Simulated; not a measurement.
# RbCoGe3: a trial structure relaxed

The task: take a trial cell of RbCoGe3 to zero force and stress.

Method: DFT PBE, scalar-relativistic, plane waves, PAW.

1 further run of the same task is left out (it didn't finish).

## Step 1: The starting structure

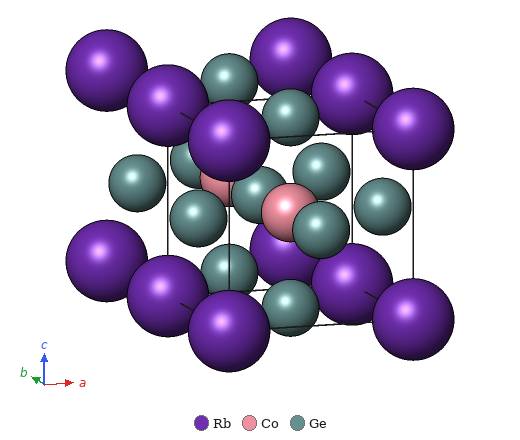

Start, viewed slightly off an axis; rubidium purple, cobalt pink, germanium teal. 1×2×1 cells are drawn. Atoms on the faces are drawn again on the opposite ones.

Coordinates:

```cif
data_structure
_symmetry_space_group_name_H-M 'Pm-3m'
_symmetry_Int_Tables_number 221
_cell_length_a 4.7485
_cell_length_b 4.7485
_cell_length_c 4.7485
_cell_angle_alpha 90.000
_cell_angle_beta 90.000
_cell_angle_gamma 90.000
_cell_volume 107.07
loop_
_atom_site_label
_atom_site_type_symbol
_atom_site_symmetry_multiplicity
_atom_site_Wyckoff_symbol
_atom_site_fract_x
_atom_site_fract_y
_atom_site_fract_z
_atom_site_occupancy
Rb1 Rb 1 a 0.00000 0.00000 0.00000 1
Co1 Co 1 b 0.50000 0.50000 0.50000 1
Ge1 Ge 3 c 0.00000 0.50000 0.50000 1
```

A structure generator made this guess: species swapped into a database cell of GdBRh3 (Pm-3m, No. 221), with Rb on the Gd sites, Co on the B sites and Ge on the Rh sites. Lengths come from tabulated atomic sizes and are only a guess.

## Step 2: The guess as it stands, on a coarse mesh

Contents of input.yaml:

```yaml
crystal:
  lattice:
    - [4.74854119, 0.0, 0.0]
    - [0.0, 4.74854119, 0.0]
    - [0.0, 0.0, 4.74854119]
  atoms:
    - { symbol: Rb, position: [0.0, 0.0, 0.0] }
    - { symbol: Co, position: [0.5, 0.5, 0.5], spin: 3.0 }
    - { symbol: Ge, position: [0.0, 0.5, 0.5] }
    - { symbol: Ge, position: [0.5, 0.0, 0.5] }
    - { symbol: Ge, position: [0.5, 0.5, 0.0] }
basis:
  ecutwfc: 420
kpoints:
  mp_grid: { grid: [4, 4, 4] }
hamiltonian:
  xc: pbe
scf:
  occupations: { method: gaussian, width: 0.1 }
  lower_state_search: "off"
output:
  forces: true
  stress: true
  eigenvalues: true
  populations: true
magnetization:
  spin_polarized: true
```

Launch:

```bash
dft run input.yaml --threads 1 --pin off --max-ram 2048MiB --backend cpu --events-out ev --progress --plain --runs-dir out
```

Log, cut to the lines that bear on the results:

```text
[...]
SCF converged after 19 iterations
an eigenvalue changed by more than its tolerance at an iteration that met the thresholds in force, so the SCF went on 2 times, its first undamped step at iteration 17: the last check found none over its tolerance
Magnetization: 1.4568 μB (34.7284 up, 33.2716 down)
Absolute magnetization: 1.5732 μB (∫|ρ↑−ρ↓|, with the PAW one-centre terms)
Spin contamination: 0.0242 ħ² per cell (⟨S²⟩ above its minimum at these occupations)
Per-site moments (μB) at R_I (Å): [(0.04897357320743567, 1.3850618414294633), (0.8832699617840295, 0.9793866204375), (0.05051846215361117, 0.9793866204375), (0.05051846215361097, 0.9793866204375), (0.0505184621536113, 0.9793866204375)]
Free energy (F): -21277.162819 eV
[...]
E sigma→0 (E₀):  -21277.149768 eV
Entropy (-TS):   -0.026103 eV (-5.221 meV/atom)
Fermi energy:    9.835162 eV
[...]
--- Forces (eV/Å), atoms counted from 1 ---
  atom   1  Rb    -0.00000000    -0.00000000     0.00000000
  atom   2  Co     0.00000000     0.00000000     0.00000000
  atom   3  Ge     0.00000000     0.00000000     0.00000000
  atom   4  Ge     0.00000000    -0.00000000     0.00000000
  atom   5  Ge     0.00000000    -0.00000000     0.00000000
[...]
--- Stress (GPa, compression-positive) ---
        1.780592       0.000000       0.000000
        0.000000       1.780592       0.000000
        0.000000       0.000000       1.780592
  P = ⅓ Tr σ = 1.7806 GPa (17.806 kbar)
--- Band table (eV; the first three rows and the last of 20) ---
[...]
--- Löwdin populations: 5 sites ---
  site symbol       q [e]    m [muB]
     0     Rb      8.2229     0.0273
     1     Co     16.4999     0.8556
     2     Ge     14.3246     0.1883
     3     Ge     14.3246     0.1883
     4     Ge     14.3246     0.1883
  spilling = 0.004462 (of n_electrons = 68.000000)
```

It took 14 s on 1 thread of Arm Neoverse V1, shared host; peak memory 0.41 GiB.

By site:

```tsv
atom	moment in the atom's sphere (μB)	Löwdin electrons
Rb1	0.05	8.22
Co2	0.88	16.50
Ge3	0.05	14.32
Ge4	0.05	14.32
Ge5	0.05	14.32
```

The Löwdin counts miss 0.30 of the 68 electrons, which the atomic orbitals do not span, so they are no charges.

Read-out: pressure 1.8 GPa, largest force 0.00 eV/Å, gap on this mesh none (metal). The relaxation goes to the converged mesh at once.

## Step 3: Full relaxation

Contents of input.yaml:

```yaml
crystal:
  lattice:
    - [4.74854119, 0.0, 0.0]
    - [0.0, 4.74854119, 0.0]
    - [0.0, 0.0, 4.74854119]
  atoms:
    - { symbol: Rb, position: [0.0, 0.0, 0.0] }
    - { symbol: Co, position: [0.5, 0.5, 0.5], spin: 0.97 }
    - { symbol: Ge, position: [0.0, 0.5, 0.5] }
    - { symbol: Ge, position: [0.5, 0.0, 0.5] }
    - { symbol: Ge, position: [0.5, 0.5, 0.0] }
basis:
  ecutwfc: 420
kpoints:
  mp_grid: { grid: [8, 8, 8] }
hamiltonian:
  xc: pbe
scf:
  occupations: { method: gaussian, width: 0.1 }
output:
  forces: true
  stress: true
  eigenvalues: true
  populations: true
magnetization:
  spin_polarized: true
relax:
  adjacent_minimum: "off"
  f_tol: 0.01
  max_steps: 80
  cell: { stress_tol: 0.05 }
```

Launch:

```bash
dft run input.yaml --threads 1 --pin off --max-ram 2048MiB --backend cpu --events-out ev --progress --plain --runs-dir out
```

Log:

```text
Warning: RAYON_NUM_THREADS=1 ignored (pool sized by the plan → 1); use --threads N
Engine: dft, aarch64-unknown-linux-gnu
Pseudopotentials: kind: paw
Pseudopotential: Rb, paw, valence charge 9, recommended cutoff 420 eV (normal), Rb.paw
Pseudopotential: Co, paw, valence charge 17, recommended cutoff 420 eV (normal), Co.paw
Pseudopotential: Ge, paw, valence charge 14, recommended cutoff 420 eV (normal), Ge.paw
Functional definition: PBE
  parameter kappa = 0.804
  parameter beta = 0.06672455060314922
  exchange = pbe_x(kappa = kappa, mu = beta*pi^2/3)
  correlation = pbe_c(beta = beta)
Crystal: 5 atoms, lattice volume = 107.073 Å³
Basis set: ecut = 420 eV, 2103 PW (Γ), exchange–correlation on 64×64×64 points (8 copies of the dense FFT grid, shifted against one another)
Bands: 42, of which v1, the nominal top of the filled ones, is band 34 counted from 1 (33 counted from 0)
Symmetry: 48 space group operations
Space group: Pm-3m (ITA 221), of the structure as read, at distance tolerance 4.7e-5 Å
Magnetic group: BNS 221.92 (UNI 1594), of the structure as read, at distance tolerance 4.7e-5 Å
k-points: 35 of 512
Non-local potential: Rb, projectors of the file, l = 0: 3, l = 1: 2, l = 2: 2
Non-local potential: Co, projectors of the file, l = 0: 3, l = 1: 2, l = 2: 3, l = 3: 1
Non-local potential: Ge, projectors of the file, l = 0: 2, l = 1: 2, l = 2: 3, l = 3: 1
PAW form: soft (Blöchl's): semilocal exchange-correlation on the pseudo side does not see the compensation charge
PAW one-centre angular grid: Rb, 110 points (default); XC on 64 Gauss nodes
PAW one-centre angular grid: Co, 590 points (default); XC on 64 Gauss nodes
PAW one-centre angular grid: Ge, 590 points (default); XC on 64 Gauss nodes
Initial density: superposition of atomic densities (chi_scale 0.1, normalization cell, long waves kept (reshape's long-wave potential 0.00 eV rms))
Starting moments: Σ|m| = 0.97 μB on 1 of 5 sites
Initial wavefunctions: pseudopotential atomic-orbital guess
Functional: x = pbe(κ = 0.804, μ = 0.2195149727645171), c = pbe(β = 0.06672455060314922)
SCF iter   1: F=—  HF=-21277.219266 eV  |F-HF|=—  |Δ(HF+E_count)|=         —  Δρ=4.59e-2 (↑2.76e-2 ↓4.59e-2)  dr2=3.80e0  dr2_m=1.02e-1  M=1.353 μB ∫|m|=1.411 μB  β_m=0.30  ethr=3.10e-3  ⟨swp⟩=7.0  Hψ=11404  notcnv=0
Mixer restart at iter 1: flushing history
preconditioner: auto → Kerker (q_TF=auto, 2.529 Å⁻¹)  [metal: Δε(μ)=0.017 eV  Ē_g=17.473 eV  σ=0.100 eV  W_gap=0.10  n_scr=26 (ndim 8)  ℏωp=27.3 eV  f_vac=0.000  D(μ)=5.82/eV (n_scr^D=56)]
spin=Collinear: Kerker preconditioning applied to the charge; magnetization (m = ρ↑ − ρ↓) channel mixes plain (no charge-response kernel on spin).
SCF iter   2: F=—  HF=-21275.767061 eV  |F-HF|=—  |Δ(HF+E_count)|=    1.45e0  Δρ=1.68e-2 (↑1.68e-2 ↓1.27e-2)  dr2=9.54e-1  dr2_m=6.00e-2  M=1.382 μB ∫|m|=1.454 μB  β_m=0.31  ethr=3.10e-3  ⟨swp⟩=2.0  Hψ=4487  notcnv=0  defer=119
SCF iter   3: F=—  HF=-21276.279692 eV  |F-HF|=—  |Δ(HF+E_count)|=   5.13e-1  Δρ=1.32e-2 (↑1.32e-2 ↓1.02e-2)  dr2=7.76e-1  dr2_m=2.59e-2  M=1.417 μB ∫|m|=1.498 μB  β_m=0.57  ethr=1.40e-3  ⟨swp⟩=2.0  Hψ=3776  notcnv=0  defer=119
SCF iter   4: F=—  HF=-21277.070723 eV  |F-HF|=—  |Δ(HF+E_count)|=   7.91e-1  Δρ=1.26e-2 (↑9.67e-3 ↓1.26e-2)  dr2=7.26e-1  dr2_m=2.73e-3  M=1.486 μB ∫|m|=1.592 μB  β_m=0.73  ethr=1.14e-3  ⟨swp⟩=2.9  Hψ=4691  notcnv=0  defer=121
SCF iter   5: F=—  HF=-21277.070560 eV  |F-HF|=—  |Δ(HF+E_count)|=   1.63e-4  Δρ=7.77e-3 (↑7.77e-3 ↓4.91e-3)  dr2=8.18e-2  dr2_m=2.34e-3  M=1.494 μB ∫|m|=1.616 μB  β_m=0.71  ethr=1.07e-3  ⟨swp⟩=3.0  Hψ=4550  notcnv=0  defer=122
SCF iter   6: F=—  HF=-21277.098277 eV  |F-HF|=—  |Δ(HF+E_count)|=         —  Δρ=5.91e-3 (↑5.91e-3 ↓4.23e-3)  dr2=6.41e-2  dr2_m=7.50e-4  M=1.484 μB ∫|m|=1.604 μB  β_m=0.71  ethr=1.20e-4  ⟨swp⟩=2.0  Hψ=5834  notcnv=0  defer=125
Mixer restart at iter 6: flushing history
SCF iter   7: F=—  HF=-21277.119298 eV  |F-HF|=—  |Δ(HF+E_count)|=   2.10e-2  Δρ=4.96e-3 (↑4.41e-3 ↓4.96e-3)  dr2=4.90e-2  dr2_m=1.01e-4  M=1.482 μB ∫|m|=1.599 μB  β_m=0.55  ethr=9.43e-5  ⟨swp⟩=2.0  Hψ=5730  notcnv=0  defer=126
SCF iter   8: F=—  HF=-21277.105480 eV  |F-HF|=—  |Δ(HF+E_count)|=   1.38e-2  Δρ=1.27e-3 (↑8.15e-4 ↓1.27e-3)  dr2=4.14e-3  dr2_m=5.96e-5  M=1.492 μB ∫|m|=1.610 μB  β_m=0.60  ethr=7.20e-5  ⟨swp⟩=2.0  Hψ=6242  notcnv=0  defer=125
SCF iter   9: F=—  HF=-21277.105895 eV  |F-HF|=—  |Δ(HF+E_count)|=   4.15e-4  Δρ=6.44e-4 (↑2.37e-4 ↓6.44e-4)  dr2=8.32e-4  dr2_m=5.03e-5  M=1.496 μB ∫|m|=1.614 μB  β_m=0.69  ethr=6.09e-6  ⟨swp⟩=2.0  Hψ=3292  notcnv=0  defer=125
SCF iter  10: F=—  HF=-21277.105897 eV  |F-HF|=—  |Δ(HF+E_count)|=   2.55e-6  Δρ=1.48e-4 (↑1.48e-4 ↓9.98e-5)  dr2=3.06e-5  dr2_m=2.54e-6  M=1.497 μB ∫|m|=1.615 μB  β_m=0.66  ethr=1.22e-6  ⟨swp⟩=2.0  Hψ=4927  notcnv=0  defer=125
SCF iter  11: F=—  HF=-21277.105887 eV  |F-HF|=—  |Δ(HF+E_count)|=   1.00e-5  Δρ=8.11e-5 (↑7.91e-5 ↓8.11e-5)  dr2=1.90e-5  dr2_m=9.08e-8  M=1.497 μB ∫|m|=1.615 μB  β_m=0.83  ethr=4.51e-8  ⟨swp⟩=2.0  Hψ=5320  notcnv=0  defer=125
SCF iter  12: F=—  HF=-21277.105889 eV  |F-HF|=—  |Δ(HF+E_count)|=   1.20e-6  Δρ=4.94e-5 (↑1.28e-5 ↓4.94e-5)  dr2=2.20e-6  dr2_m=5.04e-7  M=1.498 μB ∫|m|=1.617 μB  β_m=0.91  ethr=2.79e-8  ⟨swp⟩=2.0  Hψ=5326  notcnv=0  defer=125
SCF iter  13: F=—  HF=-21277.105889 eV  |F-HF|=—  |Δ(HF+E_count)|=   5.20e-7  Δρ=5.35e-6 (↑5.35e-6 ↓4.66e-6)  dr2=1.38e-7  dr2_m=1.90e-9  M=1.499 μB ∫|m|=1.617 μB  β_m=0.96  ethr=3.23e-9  ⟨swp⟩=2.0  Hψ=3431  notcnv=0  defer=125
SCF iter  14: F=—  HF=-21277.105889 eV  |F-HF|=—  |Δ(HF+E_count)|=   8.02e-8  Δρ=8.09e-6 (↑2.62e-6 ↓8.09e-6)  dr2=4.08e-8  dr2_m=2.60e-8  M=1.499 μB ∫|m|=1.617 μB  β_m=0.98  ethr=2.03e-10  ⟨swp⟩=2.0  Hψ=5274  notcnv=0  defer=125
SCF iter  15: F=—  HF=-21277.105889 eV  |F-HF|=—  |Δ(HF+E_count)|=   1.29e-8  Δρ=4.75e-6 (↑8.80e-7 ↓4.75e-6)  dr2=2.51e-8  dr2_m=3.91e-9  M=1.499 μB ∫|m|=1.618 μB  β_m=0.99  ethr=6.00e-11  ⟨swp⟩=2.0  Hψ=3364  notcnv=0  defer=125
SCF iter  16: F=-21277.105889 eV  HF=-21277.105889 eV  |F-HF|=1.36e-9  |Δ(HF+E_count)|=  3.64e-11  Δρ=1.05e-6 (↑2.92e-7 ↓1.05e-6)  dr2=1.58e-9  dr2_m=1.45e-10  M=1.499 μB ∫|m|=1.618 μB  ethr=3.69e-11  ⟨swp⟩=8.4  Hψ=11128  notcnv=0
SCF 1 converged in 16 iterations: F = -21277.105889 eV  dr2 = 1.58e-9
relax step   1: F+E_penalty+E_count = -21277.10588920 eV  Δ(F+E_penalty+E_count) = +0.000e0 eV  max|allowed force component| = 1.973e-28 eV/Å  Δτ_max = 0.0000 Å  P = +1.708 GPa  Ω = 107.073 Å³  (16 SCF iters, dr2 threshold 1.00e-7 eV, accepted)
[... 20 lines left out ...]
relax step   2: F+E_penalty+E_count = -21277.12131435 eV  Δ(F+E_penalty+E_count) = -1.543e-2 eV  max|allowed force component| = 1.728e-29 eV/Å  Δτ_max = 0.0000 Å  P = +0.612 GPa  Ω = 109.285 Å³  energy of the carried Pulay correction = -4.455e-4 eV  (12 SCF iters, dr2 threshold 5.00e-7 eV, accepted)
[... 15 lines left out ...]
relax step   3: F+E_penalty+E_count = -21277.12360051 eV  Δ(F+E_penalty+E_count) = -2.286e-3 eV  max|allowed force component| = 4.065e-28 eV/Å  Δτ_max = 0.0000 Å  P = +0.032 GPa  Ω = 110.559 Å³  energy of the carried Pulay correction = -6.982e-4 eV  (9 SCF iters, dr2 threshold 5.00e-7 eV, accepted)
[... 20 lines left out ...]
relax step   4: F+E_penalty+E_count = -21277.12435336 eV  Δ(F+E_penalty+E_count) = -7.528e-4 eV  max|allowed force component| = 2.553e-28 eV/Å  Δτ_max = 0.0000 Å  P = +0.039 GPa  Ω = 110.559 Å³  stress off target by 3.90e-2 GPa  SCF on the basis re-selected at this cell (its energy is not comparable with the rows above)  (14 SCF iters)
basis re-selected at this cell: Δ(F+E_penalty+E_count) = -7.528e-4 eV, ΔP = +0.007 GPa vs the last step (what re-selecting the basis moved, of the pressure what is left beyond the Pulay correction that the steps carried, after the strain that the cell walked since its last selection, with what the two solves' SCF thresholds leave and, on support functions, any second-order correction that the steps lacked; it is no measure of the basis error at this ecutwfc). The dense FFT grid was sized anew with the basis: this SCF ran on 36×36×36 points, the steps before it on 32×32×32, so part of this shift can come from that change (see relax.cell in the input reference). This SCF's stress stands 3.90e-2 GPa from its target on what of the cell is left free (relax.cell.stress_tol is 5.00e-2 GPa) and its largest allowed force component is 2.55e-28 eV/Å (relax.f_tol is 1.00e-2 eV/Å): within both
SCF converged after 14 iterations
Magnetization: 1.6194 μB (34.8097 up, 33.1903 down)
Absolute magnetization: 1.7524 μB (∫|ρ↑−ρ↓|, with the PAW one-centre terms)
Spin contamination: 0.0349 ħ² per cell (⟨S²⟩ above its minimum at these occupations)
Per-site moments (μB) at R_I (Å): [(0.048502740099596306, 1.3999339685611711), (1.0020522476882578, 0.9899028023829992), (0.05850160981708922, 0.9899028023829992), (0.05850160981708944, 0.9899028023829992), (0.058501609817089587, 0.9899028023829992)]
Free energy (F): -21277.124353 eV
Harris-Foulkes:  -21277.124353 eV  (|F-HF|=0.00e0)
Internal energy: -21277.098271 eV  (E = F + TS)
E sigma→0 (E₀):  -21277.111312 eV
Entropy (-TS):   -0.026082 eV (-5.216 meV/atom)
Fermi energy:    9.416630 eV
--- Per-component energies (eV) ---
  E_band       = -854.525029
  E_kinetic    = 977.854365
  E_local      = -12461.754071  (includes V_loc(G=0)·N_el)
  E_nonlocal   = 1879.496029
  E_hartree    = 5368.940850
  E_xc         = -514.907547
  E_vxc        = -533.830291  (∫ρ·V_xc dr)
  E_paw        = -10187.343234  (= ΣΔE_a)
  E_vpaw       = -1454.174043  (= ΣTr[D̂ρ^β])
  E_aug_tail   = 0.001157  (compensation charges beyond the density's cutoff)
  E_ewald      = -6339.385820
  E_smearing   = -0.026082  (= −TS)
  E_closure    = -0.000000  (closes the sum)
  Σ components = -21277.124353   (vs F -21277.124353, Δ=0.00e0)
--- Forces (eV/Å), atoms counted from 1 ---
  atom   1  Rb     0.00000000     0.00000000    -0.00000000
  atom   2  Co    -0.00000000     0.00000000     0.00000000
  atom   3  Ge     0.00000000    -0.00000000     0.00000000
  atom   4  Ge     0.00000000    -0.00000000     0.00000000
  atom   5  Ge     0.00000000    -0.00000000     0.00000000
  max |Σ_I F_I| component: 1.46e-28 eV/Å
--- Stress (GPa, compression-positive) ---
        0.038982      -0.000000      -0.000000
       -0.000000       0.038982       0.000000
       -0.000000       0.000000       0.038982
  P = ⅓ Tr σ = 0.0390 GPa (0.390 kbar)
--- Band table (eV; the first three rows and the last of 70) ---
  k-point 0 ↑: bands = ["-86.2441", "-49.5492", "-49.5492", "-49.5492", "-17.6174", "-15.5040", "-15.5040", "-15.5022", "-15.5022", "-15.5022", "-15.4806", "-15.4195", "-15.4195", "-15.4195", "-15.4180", "-15.3946", "-15.3946", "-15.3743", "-15.3743", "-15.3743", "-1.8852", "-1.8852", "-1.8852", "-1.5240", "1.9587", "1.9587", "6.4401", "6.4401", "6.4401", "7.0915", "7.0915", "7.0915", "8.1635", "8.1635", "10.5672", "10.5672", "10.5672", "11.5338", "12.5513", "12.5513", "12.5513", "13.1922"]
[... 3 lines left out ...]
--- Relaxed structure (3 steps of the walk, 3 accepted, 1 SCFs on fresh bases) ---
  F+E_penalty+E_count = -21277.12435336 eV   max|allowed force component| = 2.553e-28 eV/Å   (the final SCF, on the basis selected at the relaxed cell)
  cell:  # Å, volume = 110.5594 Å³
    - [4.799528738826663, -5.817913373669775e-34, 2.5679065925163143e-34]
    - [-6.82100188637146e-35, 4.799528738826663, -6.419766481290786e-35]
    - [2.5679065925163143e-34, -6.419766481290786e-35, 4.799528738826663]
  atoms:
    - { symbol: Rb, position: [1.1356337933124554e-34, -7.030113958591153e-35, -4.3262239745131125e-35] }
    - { symbol: Co, position: [0.49999999999999994, 0.49999999999999994, 0.49999999999999994] }
    - { symbol: Ge, position: [-2.839084483198756e-35, 0.49999999999999994, 0.49999999999999994] }
    - { symbol: Ge, position: [0.49999999999999994, 9.869198441852802e-35, 0.49999999999999994] }
    - { symbol: Ge, position: [0.49999999999999994, 0.49999999999999994, 7.84128095380002e-35] }
--- Löwdin populations: 5 sites ---
  site symbol       q [e]    m [muB]
     0     Rb      8.2320     0.0298
     1     Co     16.4794     0.9697
     2     Ge     14.3322     0.2057
     3     Ge     14.3322     0.2057
     4     Ge     14.3322     0.2057
  spilling = 0.004296 (of n_electrons = 68.000000)
```

Run time: 2.2 min. Hardware: 1 thread of Arm Neoverse V1, shared host; peak memory 0.57 GiB.

Step by step:

| step | energy from step 1 (eV/cell) | largest force component (eV/Å) | pressure (GPa) | volume (Å³) |
| --- | --- | --- | --- | --- |
| 1 | 0.0000 | 0.0000 | 1.71 | 107.07 |
| 2 | -0.0154 | 0.0000 | 0.61 | 109.28 |
| 3 | -0.0177 | 0.0000 | 0.03 | 110.56 |
| 4 | -0.0185 | 0.0000 | 0.04 | 110.56 |

Step 1 is the start. Step 4 repeats the geometry before it on a plane-wave basis chosen anew for that cell, so its energy need not be comparable with the rows above.

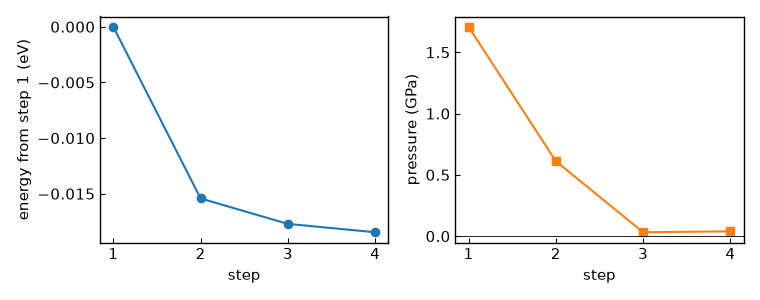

Energy and pressure along the relaxation.

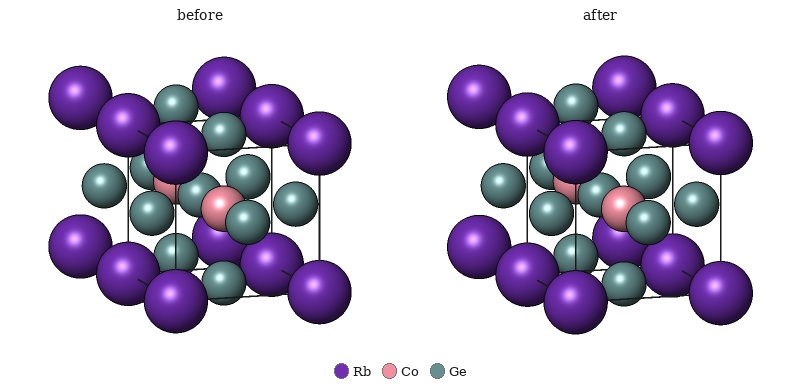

The structure before (left) and after (right) the relaxation, drawn at the same scale. The change is too small to see at this scale.

|  | before | after | change |
| --- | --- | --- | --- |
| a (Å) | 4.749 | 4.800 | +1.1 % |
| b (Å) | 4.749 | 4.800 | +1.1 % |
| c (Å) | 4.749 | 4.800 | +1.1 % |
| volume (Å³/atom) | 21.41 | 22.11 | +3.3 % |
| shortest distance (Å) | 2.374 | 2.400 | +1.1 % |
| space group (0.01 Å) | Pm-3m | Pm-3m | same |

Forces and stress were held to the start's 48 operations: a distortion of lower symmetry was not tested.

By site:

```tsv
atom	moment in the atom's sphere (μB)	Löwdin electrons
Rb1	0.05	8.23
Co2	1.00	16.48
Ge3	0.06	14.33
Ge4	0.06	14.33
Ge5	0.06	14.33
```

The Löwdin counts miss 0.29 of the 68 electrons, which the atomic orbitals do not span, so they are no charges.

## Step 4: What came out

| quantity | value |
| --- | --- |
| symmetry at the end (tolerance 0.05 Å) | space group Pm-3m (No. 221) |
| conventional cell | a = 4.800 Å, b = 4.800 Å, c = 4.800 Å, α = 90.00°, β = 90.00°, γ = 90.00° |
| volume | 22.11 Å³/atom |
| energy over the elements | +0.27 eV/atom |
| gap on the mesh | none (metal) |
| total moment | 1.62 μB/cell |

What this shows: The space group Pm-3m (No. 221) is kept, and the volume per atom grows by 3.3 % from the first guess. The formation energy is positive, so the separate elements lie lower. No finished test with a distortion of lower symmetry is shown, so the end may be a saddle point. Other magnetic orders were not searched.
